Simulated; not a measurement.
## What a change does: single-point calculation on In$_{5}$

System: In$_{5}$, multiplicity 4.
Method of run 1: UKS PBE0-D4/def2-TZVP.

The geometry comes from this level: PBE0-D4/def2-SVP. Text and figures count atoms from 1; the logs count them from 0 in places.

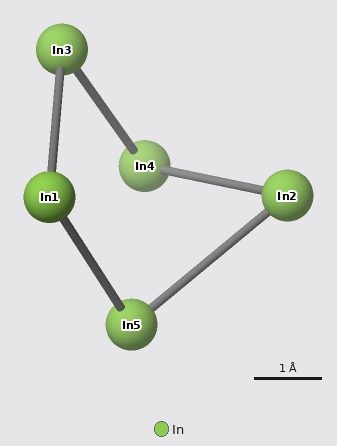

The structure (ball-and-stick view, seen at a tilt; atoms are numbered from 1 in the order of the input). Sticks mark near contacts. Bond lengths as drawn: In–In 2.93 to 3.02 Å.

### The input, run 1
```yaml
crystal:
  periodic: [false, false, false]
  atoms:
    - {symbol: In, position_ang: [0.219127, 1.528106, 1.738879]}
    - {symbol: In, position_ang: [0.299130, -2.237976, 0.325462]}
    - {symbol: In, position_ang: [1.720605, 1.350008, -0.772410]}
    - {symbol: In, position_ang: [-0.313853, -0.413821, -1.997196]}
    - {symbol: In, position_ang: [-1.925018, -0.226316, 0.705276]}
basis:
  gaussian: {orbitals: def2-TZVP, initial_orbitals: start.molden}
magnetization: {spin_polarized: true, initial_magnetization: 3}
hamiltonian: {xc: pbe0, dispersion: d4}
scf: {omitted_lower_state_checks: [starts]}
output: {orbitals: {seedname: orbitals}}
```

Command:
```bash
dft run in.yaml --threads 4 --pin off --events-out ev --progress --plain --max-ram 4787MiB
```

Hardware: 4 threads of Arm Neoverse V2, 23 GiB of memory available, shared host.

### Output (run 1)
```
Functional definition: PBE0
  parameter a = 0.25
  parameter kappa = 0.804
  parameter beta = 0.06672455060314922
  exchange = (1 - a)*pbe_x(kappa = kappa, mu = beta*pi^2/3) + a*exact_x
  correlation = pbe_c(beta = beta)
these checks for a lower state are left out or cut short: starts
2405 factors; their error is unknown
mean field evaluation 1: about -25871.7214 eV, gradient 3.2e1 eV
mean field evaluation 2: about -25872.1295 eV, gradient 7.3e-1 eV
mean field evaluation 4: about -25872.3833 eV, gradient 2.8e-1 eV
mean field evaluation 8: about -25872.3835 eV, gradient 1.0e-4 eV
mean field evaluation 16: about -25872.3835 eV, gradient 3.2e-6 eV
mean field -25872.38348038 eV, -950.7925559725 hartree, gradient 3.2e-6 eV, S^2 3.764910; 0 other end points of the search recorded, 0 dependent functions left out
reference -25872.38352026 eV, -950.7925574383 hartree; 54, 51 occupied and 196, 199 virtual orbitals, 2405 factors
Total energy: -25872.65668669 eV, -950.8025961191 hartree
Checks for a lower state left out: starts
```

Run 2 used a changed input.

### The two runs side by side

```tsv
quantity	run 1	run 2
outcome	converged	converged
total energy (hartree)	−950.802596	−950.777034
HOMO (eV)	−4.36	−4.40
LUMO (eV)	−3.25	−3.31
⟨S²⟩	3.765	3.762
basis functions	250	130
wall time (shared host)	76 s	19 s
```

Which change of the input explains these differences?

The change (lines with − go, lines with + come):
```diff
-  gaussian: {orbitals: def2-TZVP, initial_orbitals: start.molden}
+  gaussian: {orbitals: def2-SVP, initial_orbitals: start.molden}
-scf: {omitted_lower_state_checks: [starts]}
```

The total energy of run 2 is 16.0 kcal/mol higher, which measures the change of settings and not a stability. The LUMO goes from −3.25 to −3.31 eV. The basis functions go from 250 to 130. On the same kind of shared host run 2 took about 0.24 times as long.

### Output (run 2)
```
Functional definition: PBE0
  parameter a = 0.25
  parameter kappa = 0.804
  parameter beta = 0.06672455060314922
  exchange = (1 - a)*pbe_x(kappa = kappa, mu = beta*pi^2/3) + a*exact_x
  correlation = pbe_c(beta = beta)
1695 factors; integrals over basis functions are off by at most 2.3e-4 eV
mean field evaluation 1: about -25871.6857 eV, gradient 4.7e-2 eV
mean field evaluation 2: about -25871.6879 eV, gradient 6.9e-5 eV
mean field evaluation 4: about -25871.6879 eV, gradient 6.4e-6 eV
mean field evaluation 8: about -25870.9188 eV, gradient 8.9e0 eV
mean field evaluation 16: about -25871.6876 eV, gradient 3.1e-2 eV
mean field evaluation 32: about -25871.6879 eV, gradient 6.3e-4 eV
mean field evaluation 64: about -25871.6329 eV, gradient 8.7e-1 eV
mean field -25871.68790887 eV, -950.7669941910 hartree, gradient 8.4e-6 eV, S^2 3.762349; 11 other end points of the search recorded, 0 dependent functions left out
reference -25871.68793898 eV, -950.7669952974 hartree; 54, 51 occupied and 76, 79 virtual orbitals, 1695 factors
Total energy: -25871.96110540 eV, -950.7770339782 hartree
```
